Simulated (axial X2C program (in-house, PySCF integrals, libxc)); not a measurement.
# Run report: BhNa, relativistic diatomic calculation

System: BhNa, single determinant with Ω = 3. The distance is the PBE0 minimum at charge 0.
Method: expectation values, HF and Kohn-Sham, two-component X2C with atomic mean-field Coulomb and Gaunt terms, Bh dyall-cv3z, Na dyall-cv3z (cores contracted) (axial X2C program (in-house, PySCF integrals, libxc)).

## Input
```
{"zs": [107, 11], "q": 0, "bas": ["dyall-cv3z", "dyall-cv3z"], "r0": 2.96, "levels": ["PBE0", "HF", "PBE", "BP86", "B3LYP"], "nst": 3}
```

The line is the task of a batch: nuclear charges, charge, bases, the levels to run, a first guess of the distance and further settings. This report covers the levels named above. The log is that of the reference distance, started from orbitals converged before.

Hardware: 1 thread of Intel Xeon @ 2.50GHz (Skylake/Cascade Lake), 96 GiB of memory available, shared host.

Launched within a batch (the task file carries these settings):
```bash
python <driver script> task.json out
```

## Log
```
two-component X2C + atomic mean field  PBE0
basis functions 293  fitting functions 1265  grid points 5088
iter        total energy     max residual
   1     -41873.710110857     1.56e-05
   2     -41873.710110866     1.09e-05
   3     -41873.710110875     1.37e-05
   4     -41873.710110877     7.70e-06
converged
one-electron -56782.19465399  Coulomb 15440.05482145  exact exchange -164.14983794  xc functional -505.88585825  nuclear repulsion 191.23167862  atomic mean-field constant -52.76626076
```

## Expectation values by level of theory

| quantity | PBE0 | HF | PBE | BP86 | B3LYP |
| --- | --- | --- | --- | --- | --- |
| effective field for an electron dipole moment (GV/cm) | −258 | −1100 | −137 | −116 | −197 |
| field gradient at the first nucleus (a.u.) | −5.99 | −5.99 | −4.46 | −3.60 | −3.88 |
| field gradient at the second nucleus (a.u.) | −0.0496 | −0.0464 | −0.0563 | −0.0525 | −0.0515 |
| A∥/gI, first nucleus (MHz) | 1690 | 3100 | 1380 | 1320 | 1600 |
| A∥/gI, second nucleus (MHz) | 82.2 | 72.9 | 82.4 | 81.9 | 92.5 |

Each column comes from one determinant with 2 or more unpaired spinors, which can mix states, in a basis with contracted cores. The levels disagree widely: the effective field runs from −1100 to −116 GV/cm and A∥/gI at the first nucleus runs from 1320 to 3100 MHz. They may not all have settled in the same state, and these values aren't reliable properties of the molecule.

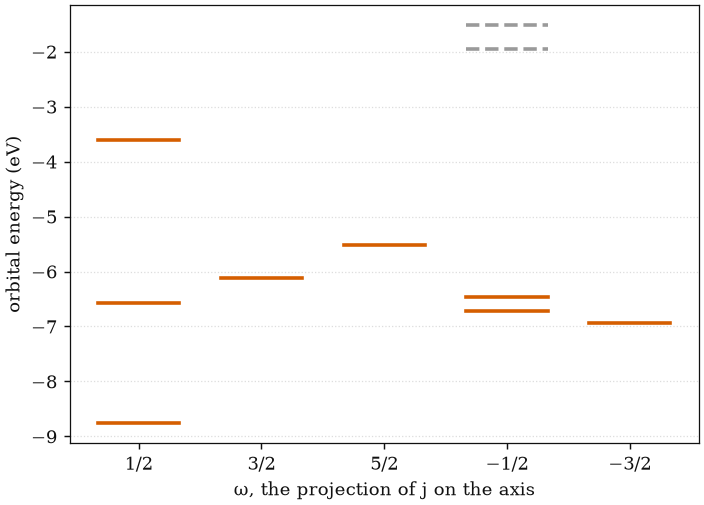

**Figure 1.** Orbital energies (PBE0) near the frontier at 3.26 Å, filled (solid) and empty (dashed). The highest filled spinor (1/2; 52 % Na s, 39 % Bh p) lies at −3.61 eV, the lowest empty one (−1/2; 65 % Bh p, 17 % Na s) at −1.96 eV.

## Key numbers

```tsv
quantity	value
outcome	converged; the levels of theory disagree widely
wall time	20 s
peak memory	0.61 GiB
```
